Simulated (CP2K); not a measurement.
# A look at 70SiO₂–30Na₂O (mol %) glass

A 70SiO₂–30Na₂O (mol %) glass at 2.45 g/cm³. 90 atoms were melted at 4000 K with the pair potential of Pedone and co-workers (2006) and cooled to 300 K at 60 K/ps. After that cell and atoms were relaxed with PBE in CP2K. The frame is the periodic cell; solids at its faces reach over the edge.

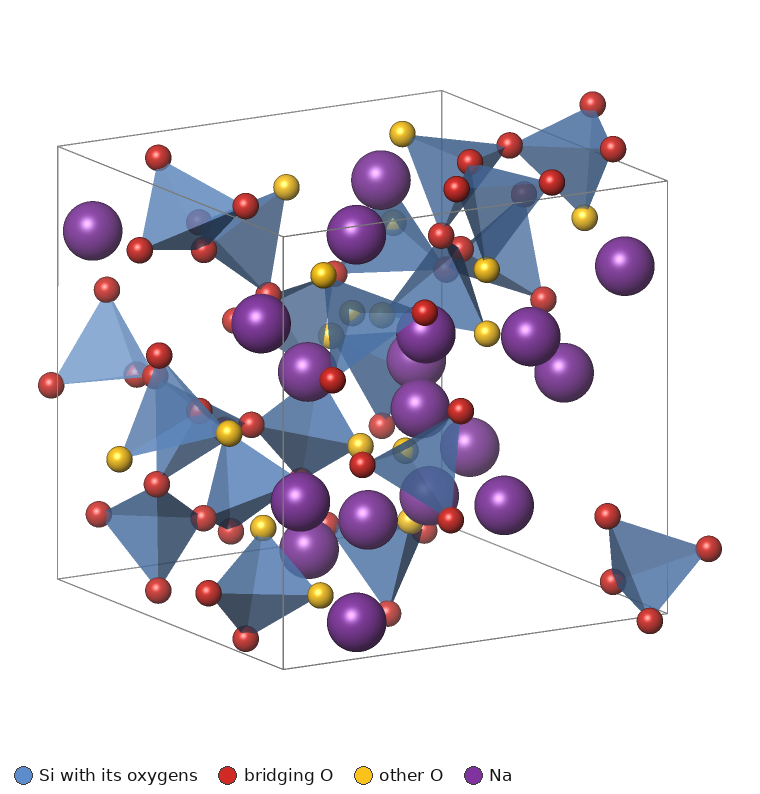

Each solid has a Si atom inside and that atom's oxygens at its corners. 33 of the 51 oxygens (red) bridge: they belong to two or more such atoms. The other 18 (yellow) don't. Neighbouring polyhedra share one corner each, never an edge. From a yellow oxygen the nearest Na is 2.3 Å away on average, from a red one 2.7 Å: Na sits where the network is cut.

Values given without a source come from calculations.

The run (CP2K, relaxation, PBE, Na6Si7O17, 90 atoms, k-mesh 1×1×1, basis DZVP-MOLOPT-SR-GTH) took 32 min on 4 MPI ranks of Arm Neoverse V2, shared host.
